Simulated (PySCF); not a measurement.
# CH₆OSi₂: core binding energies at several levels of theory, part 2 of 4

PySCF 2.14.0. Atoms count from 0.

## 5. Core holes by ΔSCF: PBE0, X2C

The job: settings as JSON, then the geometry in Å.

```
{"job": {"kind": "xps", "xc": "PBE0"}, "charge": 0, "multiplicity": 1}
O      1.484914    -1.665627    -0.071546
C      1.778044    -0.498260    -0.152964
Si     0.407292     0.872259    -0.101965
Si    -1.592550    -0.309766     0.184768
H      2.858279    -0.199517    -0.261065
H      0.466223     1.650849    -1.379984
H      0.713657     1.814857     1.020837
H     -1.795945    -1.229305    -0.973270
H     -1.522999    -1.094919     1.452412
H     -2.746745     0.637939     0.261655
```

Level: delta-SCF UKS PBE0, pcX-2 on the ionised atom, pcseg-1 elsewhere, spin-free X2C.

Log:

```text
ground state, core basis on atom 0 (O), 125 functions
  cycle   1  E = -696.56728542  |g| = 7.41e-01
  cycle   2  E = -696.09825220  |g| = 1.70e+00
  cycle   3  E = -696.67547298  |g| = 3.71e-02
  cycle   4  E = -696.67574627  |g| = 2.38e-02
  cycle   5  E = -696.67588506  |g| = 7.12e-03
  cycle   6  E = -696.67589768  |g| = 1.82e-03
  cycle   7  E = -696.67589824  |g| = 4.51e-04
  E(ground) = -696.67601260 Eh
hole in O 1s of atom 0
  cycle   1  E = -676.08131692  |g| = 2.23e+00
  cycle   2  E = -674.93613922  |g| = 2.27e+00
  cycle   3  E = -676.62045461  |g| = 6.63e-01
  cycle   4  E = -676.87554618  |g| = 2.91e-01
  cycle   5  E = -676.90875709  |g| = 9.88e-02
  cycle   6  E = -676.91291967  |g| = 1.58e-02
  cycle   7  E = -676.91310752  |g| = 3.47e-03
  cycle   8  E = -676.91312003  |g| = 8.88e-04
  cycle   9  E = -676.91312163  |g| = 3.01e-04
  E(ion) = -676.91344119 Eh   <S^2> = 0.7618   hole on atom = 1.000   binding energy = 537.767 eV
ground state, core basis on atom 1 (C), 125 functions
  cycle   1  E = -696.65195726  |g| = 8.19e-02
  cycle   2  E = -696.64974863  |g| = 1.23e-01
  cycle   3  E = -696.65248185  |g| = 2.52e-02
  cycle   4  E = -696.65260409  |g| = 1.61e-03
  cycle   5  E = -696.65260527  |g| = 2.57e-04
  E(ground) = -696.65268586 Eh
hole in C 1s of atom 1
  cycle   1  E = -685.33647031  |g| = 1.50e+00
  cycle   2  E = -683.16251809  |g| = 2.15e+00
  cycle   3  E = -685.62362334  |g| = 6.49e-01
  cycle   4  E = -685.80257423  |g| = 4.70e-01
  cycle   5  E = -685.87738753  |g| = 1.78e-01
  cycle   6  E = -685.89003304  |g| = 1.88e-02
  cycle   7  E = -685.89035473  |g| = 8.02e-03
  cycle   8  E = -685.89050772  |g| = 5.06e-03
  cycle   9  E = -685.89066141  |g| = 2.74e-03
  cycle  10  E = -685.89070960  |g| = 1.07e-03
  cycle  11  E = -685.89071159  |g| = 2.28e-04
  E(ion) = -685.89089934 Eh   <S^2> = 0.8108   hole on atom = 1.000   binding energy = 292.843 eV
ground state, core basis on atom 2 (Si), 136 functions
  cycle   1  E = -696.71218469  |g| = 2.07e-01
  cycle   2  E = -696.71221084  |g| = 2.65e-02
  cycle   3  E = -696.71214613  |g| = 2.90e-02
  cycle   4  E = -696.71229514  |g| = 1.08e-02
  cycle   5  E = -696.71231520  |g| = 1.17e-03
  cycle   6  E = -696.71231681  |g| = 1.14e-04
  E(ground) = -696.71229334 Eh
hole in Si 1s of atom 2
  cycle   1  E = -627.84635536  |g| = 4.39e+00
  cycle   2  E = -628.10675855  |g| = 1.99e+00
  cycle   3  E = -628.55069922  |g| = 8.90e-01
  cycle   4  E = -628.81255180  |g| = 5.64e-01
  cycle   5  E = -628.92831468  |g| = 1.37e-01
  cycle   6  E = -628.93753911  |g| = 2.21e-02
  cycle   7  E = -628.93779697  |g| = 8.20e-03
  cycle   8  E = -628.93783590  |g| = 8.57e-04
  cycle   9  E = -628.93783696  |g| = 3.10e-04
  E(ion) = -628.93779132 Eh   <S^2> = 0.7521   hole on atom = 1.000   binding energy = 1844.238 eV
hole in Si 2p of atom 2
  cycle   1  E = -692.45541729  |g| = 1.22e+00
  cycle   2  E = -692.38302859  |g| = 1.05e+00
  cycle   3  E = -692.70918464  |g| = 4.45e-01
  cycle   4  E = -692.78477917  |g| = 1.53e-01
  cycle   5  E = -692.79317617  |g| = 3.91e-02
  cycle   6  E = -692.79406617  |g| = 8.34e-03
  cycle   7  E = -692.79410508  |g| = 1.22e-03
  cycle   8  E = -692.79410685  |g| = 4.79e-04
  E(ion) = -692.79406099 Eh   <S^2> = 0.7540   hole on atom = 1.002   binding energy = 106.621 eV
  2p3/2 = 106.407 eV   2p1/2 = 107.022 eV
ground state, core basis on atom 3 (Si), 136 functions
  cycle   1  E = -696.71091262  |g| = 2.07e-01
  cycle   2  E = -696.71095563  |g| = 2.21e-02
  cycle   3  E = -696.71090318  |g| = 2.38e-02
  cycle   4  E = -696.71098574  |g| = 1.03e-02
  cycle   5  E = -696.71100457  |g| = 5.21e-04
  cycle   6  E = -696.71100555  |g| = 5.66e-05
  E(ground) = -696.71113505 Eh
hole in Si 1s of atom 3
  cycle   1  E = -627.85308588  |g| = 4.38e+00
  cycle   2  E = -628.33858223  |g| = 1.85e+00
  cycle   3  E = -628.83081537  |g| = 4.45e-01
  cycle   4  E = -628.92257812  |g| = 1.63e-01
  cycle   5  E = -628.93416025  |g| = 1.02e-01
  cycle   6  E = -628.93819124  |g| = 9.84e-03
  cycle   7  E = -628.93822593  |g| = 4.04e-03
  cycle   8  E = -628.93823599  |g| = 4.77e-04
  E(ion) = -628.93829011 Eh   <S^2> = 0.7520   hole on atom = 1.000   binding energy = 1844.193 eV
hole in Si 2p of atom 3
  cycle   1  E = -692.46236347  |g| = 1.22e+00
  cycle   2  E = -692.53775974  |g| = 8.82e-01
  cycle   3  E = -692.78767571  |g| = 1.10e-01
  cycle   4  E = -692.79371293  |g| = 7.07e-02
  cycle   5  E = -692.79543854  |g| = 4.16e-02
  cycle   6  E = -692.79611692  |g| = 4.85e-03
  cycle   7  E = -692.79613130  |g| = 9.80e-04
  cycle   8  E = -692.79613211  |g| = 3.55e-04
  E(ion) = -692.79615327 Eh   <S^2> = 0.7534   hole on atom = 1.002   binding energy = 106.532 eV
  2p3/2 = 106.318 eV   2p1/2 = 106.933 eV
```

Wall time 26 s (1 thread of Arm Neoverse V1, shared host); peak memory 0.52 GiB.

Binding energies by hole, beside the orbital energy of the ground state; the difference holds orbital relaxation and, for a density functional, its self-interaction error:

| hole | stands for | environment | ΔSCF (eV; 2p as the shell's mean) | −ε (eV) | ⟨S²⟩ |
| --- | --- | --- | --- | --- | --- |
| O1s on O0 | O0 | carbonyl oxygen | 537.77 | 523.6 | 0.762 |
| C1s on C1 | C1 | carbonyl carbon | 292.84 | 280.9 | 0.811 |
| Si1s on Si2 | Si2 | silicon bonded to C, Si, 2 H | 1844.24 | 1806.9 | 0.752 |
| Si2p on Si2 | Si2 | silicon bonded to C, Si, 2 H | 106.61 | 99.8 | 0.754 |
| Si1s on Si3 | Si3 | silicon bonded to Si, 3 H | 1844.19 | 1806.7 | 0.752 |
| Si2p on Si3 | Si3 | silicon bonded to Si, 3 H | 106.52 | 99.6 | 0.753 |

With the spin-orbit splitting: Si2 2p3/2 106.41, 2p1/2 107.02 eV; Si3 2p3/2 106.32, 2p1/2 106.93 eV. The table gives each 2p level as the mean over the whole 2p shell (two parts 2p3/2, one part 2p1/2), which differs a little from the single hole in the log.

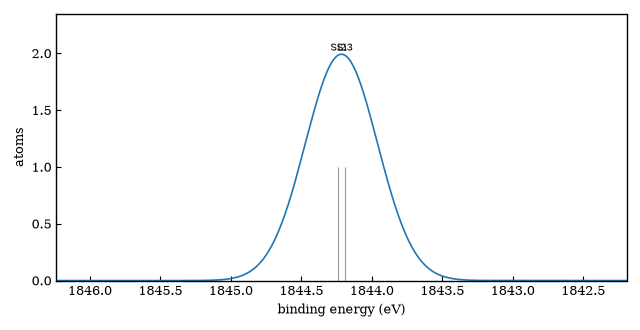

The Si1s photoelectron lines, weighted by the number of atoms. Lines are broadened to a width of 0.60 eV (Gaussian).

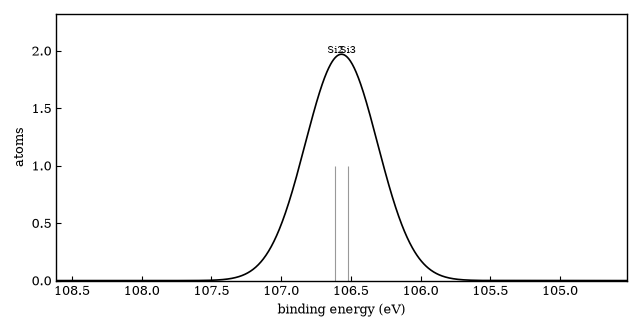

The Si2p photoelectron lines, weighted by the number of atoms. Lines are broadened to a width of 0.60 eV (Gaussian).

## 6. Core-electron binding energies: PBE, X2C

Settings changed since step 5:

```diff
@@ -1,2 +1,2 @@
-{"job": {"kind": "xps", "xc": "PBE0"}, "charge": 0, "multiplicity": 1}
+{"job": {"kind": "xps", "xc": "PBE"}, "charge": 0, "multiplicity": 1}
 O      1.484914    -1.665627    -0.071546
```

Method: delta-SCF UKS PBE, pcX-2 on the ionised atom, pcseg-1 elsewhere, spin-free X2C.

Log:

```text
ground state, core basis on atom 0 (O), 125 functions
  cycle   1  E = -696.50184350  |g| = 7.97e-01
  cycle   2  E = -695.26001515  |g| = 2.45e+00
  cycle   3  E = -696.61896039  |g| = 1.10e-01
  cycle   4  E = -696.62150271  |g| = 7.17e-02
  cycle   5  E = -696.62293729  |g| = 1.87e-02
  cycle   6  E = -696.62304046  |g| = 4.44e-03
  cycle   7  E = -696.62304635  |g| = 1.23e-03
  cycle   8  E = -696.62304685  |g| = 2.23e-04
  E(ground) = -696.62318029 Eh
hole in O 1s of atom 0
  cycle   1  E = -676.03690065  |g| = 2.24e+00
  cycle   2  E = -674.27951573  |g| = 2.63e+00
  cycle   3  E = -676.43274186  |g| = 7.86e-01
  cycle   4  E = -675.78037748  |g| = 1.03e+00
  cycle   5  E = -676.81733338  |g| = 2.63e-01
  cycle   6  E = -676.86203772  |g| = 1.09e-01
  cycle   7  E = -676.86873253  |g| = 3.20e-02
  cycle   8  E = -676.86933497  |g| = 1.57e-02
  cycle   9  E = -676.86952031  |g| = 3.31e-03
  cycle  10  E = -676.86953025  |g| = 5.27e-04
  cycle  11  E = -676.86952986  |g| = 1.00e-04
  E(ion) = -676.86992841 Eh   <S^2> = 0.7596   hole on atom = 1.000   binding energy = 537.513 eV
ground state, core basis on atom 1 (C), 125 functions
  cycle   1  E = -696.59858557  |g| = 9.76e-02
  cycle   2  E = -696.59134356  |g| = 2.02e-01
  cycle   3  E = -696.59901203  |g| = 4.62e-02
  cycle   4  E = -696.59942248  |g| = 7.51e-03
  cycle   5  E = -696.59944026  |g| = 6.91e-04
  cycle   6  E = -696.59943871  |g| = 1.56e-04
  E(ground) = -696.59952557 Eh
hole in C 1s of atom 1
  cycle   1  E = -685.29990321  |g| = 1.51e+00
  cycle   2  E = -682.38035362  |g| = 2.52e+00
  cycle   3  E = -685.48552275  |g| = 7.63e-01
  cycle   4  E = -685.36968169  |g| = 9.19e-01
  cycle   5  E = -685.81201117  |g| = 2.75e-01
  cycle   6  E = -685.84772631  |g| = 1.01e-01
  cycle   7  E = -685.85651975  |g| = 2.72e-02
  cycle   8  E = -685.85671511  |g| = 1.64e-02
  cycle   9  E = -685.85695170  |g| = 2.54e-03
  cycle  10  E = -685.85695632  |g| = 8.60e-04
  cycle  11  E = -685.85695711  |g| = 4.01e-04
  E(ion) = -685.85718585 Eh   <S^2> = 0.7823   hole on atom = 1.000   binding energy = 292.314 eV
ground state, core basis on atom 2 (Si), 136 functions
  cycle   1  E = -696.65995965  |g| = 2.66e-01
  cycle   2  E = -696.65983748  |g| = 4.60e-02
  cycle   3  E = -696.65885317  |g| = 8.00e-02
  cycle   4  E = -696.65997389  |g| = 3.01e-02
  cycle   5  E = -696.66014568  |g| = 4.10e-03
  cycle   6  E = -696.66015159  |g| = 5.76e-04
  cycle   7  E = -696.66015401  |g| = 1.24e-04
  E(ground) = -696.66011142 Eh
hole in Si 1s of atom 2
  cycle   1  E = -627.82863101  |g| = 4.42e+00
  cycle   2  E = -627.09096307  |g| = 2.63e+00
  cycle   3  E = -627.45283901  |g| = 1.63e+00
  cycle   4  E = -628.61658561  |g| = 8.79e-01
  cycle   5  E = -628.83598337  |g| = 4.28e-01
  cycle   6  E = -628.92452780  |g| = 8.99e-02
  cycle   7  E = -628.92839173  |g| = 4.00e-02
  cycle   8  E = -628.92940222  |g| = 5.83e-03
  cycle   9  E = -628.92941823  |g| = 1.64e-03
  cycle  10  E = -628.92941966  |g| = 2.91e-04
  E(ion) = -628.92935581 Eh   <S^2> = 0.7516   hole on atom = 1.000   binding energy = 1843.048 eV
hole in Si 2p of atom 2
  cycle   1  E = -692.41366370  |g| = 1.23e+00
  cycle   2  E = -691.65130498  |g| = 1.62e+00
  cycle   3  E = -692.41319587  |g| = 8.75e-01
  cycle   4  E = -692.72254099  |g| = 2.80e-01
  cycle   5  E = -692.74569392  |g| = 1.23e-01
  cycle   6  E = -692.75506583  |g| = 3.41e-02
  cycle   7  E = -692.75568682  |g| = 8.18e-03
  cycle   8  E = -692.75571808  |g| = 1.56e-03
  cycle   9  E = -692.75571957  |g| = 3.56e-04
  E(ion) = -692.75565703 Eh   <S^2> = 0.7525   hole on atom = 1.002   binding energy = 106.246 eV
  2p3/2 = 106.028 eV   2p1/2 = 106.651 eV
ground state, core basis on atom 3 (Si), 136 functions
  cycle   1  E = -696.65875963  |g| = 2.66e-01
  cycle   2  E = -696.65873258  |g| = 4.02e-02
  cycle   3  E = -696.65811920  |g| = 6.39e-02
  cycle   4  E = -696.65876911  |g| = 2.94e-02
  cycle   5  E = -696.65893546  |g| = 2.78e-03
  cycle   6  E = -696.65893743  |g| = 3.40e-04
  E(ground) = -696.65910546 Eh
hole in Si 1s of atom 3
  cycle   1  E = -627.83337021  |g| = 4.42e+00
  cycle   2  E = -626.25948910  |g| = 2.64e+00
  cycle   3  E = -624.10890638  |g| = 2.16e+00
  cycle   4  E = -628.75931912  |g| = 5.19e-01
  cycle   5  E = -628.81702025  |g| = 4.65e-01
  cycle   6  E = -628.90242640  |g| = 2.40e-01
  cycle   7  E = -628.92568697  |g| = 6.07e-02
  cycle   8  E = -628.92746129  |g| = 9.20e-03
  cycle   9  E = -628.92752640  |g| = 2.26e-03
  cycle  10  E = -628.92753064  |g| = 5.29e-04
  cycle  11  E = -628.92752961  |g| = 1.27e-04
  E(ion) = -628.92759912 Eh   <S^2> = 0.7515   hole on atom = 1.000   binding energy = 1843.068 eV
hole in Si 2p of atom 3
  cycle   1  E = -692.41871052  |g| = 1.23e+00
  cycle   2  E = -691.08917181  |g| = 1.64e+00
  cycle   3  E = -692.43918396  |g| = 7.70e-01
  cycle   4  E = -692.70582308  |g| = 3.10e-01
  cycle   5  E = -692.72140793  |g| = 2.70e-01
  cycle   6  E = -692.75398823  |g| = 5.11e-02
  cycle   7  E = -692.75556366  |g| = 1.38e-02
  cycle   8  E = -692.75568008  |g| = 1.81e-03
  cycle   9  E = -692.75568109  |g| = 6.49e-04
  cycle  10  E = -692.75568270  |g| = 1.81e-04
  E(ion) = -692.75570795 Eh   <S^2> = 0.7521   hole on atom = 1.002   binding energy = 106.217 eV
  2p3/2 = 105.999 eV   2p1/2 = 106.622 eV
```

Run time: 15 s. Hardware: 1 thread of Arm Neoverse V1, shared host; peak memory 0.52 GiB.

Binding energies by hole, beside the orbital energy of the ground state; the difference holds orbital relaxation and, for a density functional, its self-interaction error:

| hole | stands for | environment | ΔSCF (eV; 2p as the shell's mean) | −ε (eV) | ⟨S²⟩ |
| --- | --- | --- | --- | --- | --- |
| O1s on O0 | O0 | carbonyl oxygen | 537.51 | 511.2 | 0.760 |
| C1s on C1 | C1 | carbonyl carbon | 292.31 | 271.6 | 0.782 |
| Si1s on Si2 | Si2 | silicon bonded to C, Si, 2 H | 1843.05 | 1783.7 | 0.752 |
| Si2p on Si2 | Si2 | silicon bonded to C, Si, 2 H | 106.24 | 94.3 | 0.753 |
| Si1s on Si3 | Si3 | silicon bonded to Si, 3 H | 1843.07 | 1783.5 | 0.752 |
| Si2p on Si3 | Si3 | silicon bonded to Si, 3 H | 106.21 | 94.1 | 0.752 |

With the spin-orbit splitting: Si2 2p3/2 106.03, 2p1/2 106.65 eV; Si3 2p3/2 106.00, 2p1/2 106.62 eV. The table gives each 2p level as the mean over the whole 2p shell (two parts 2p3/2, one part 2p1/2), which differs a little from the single hole in the log.

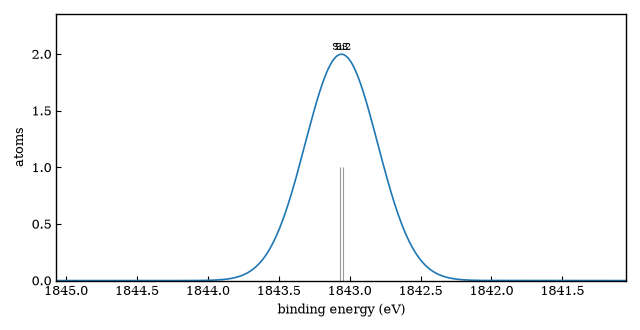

The Si1s photoelectron lines, weighted by the number of atoms. Lines are broadened to a width of 0.60 eV (Gaussian).

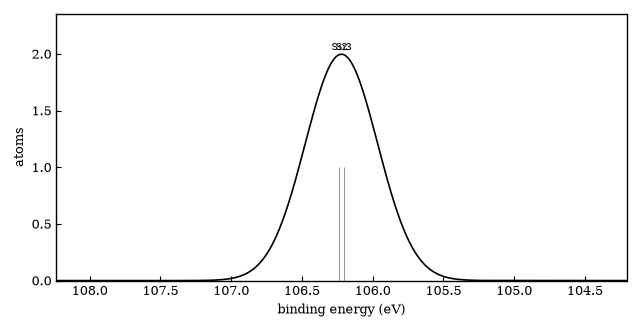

The Si2p photoelectron lines, weighted by the number of atoms. Lines are broadened to a width of 0.60 eV (Gaussian).

[end of part 2 of 4]
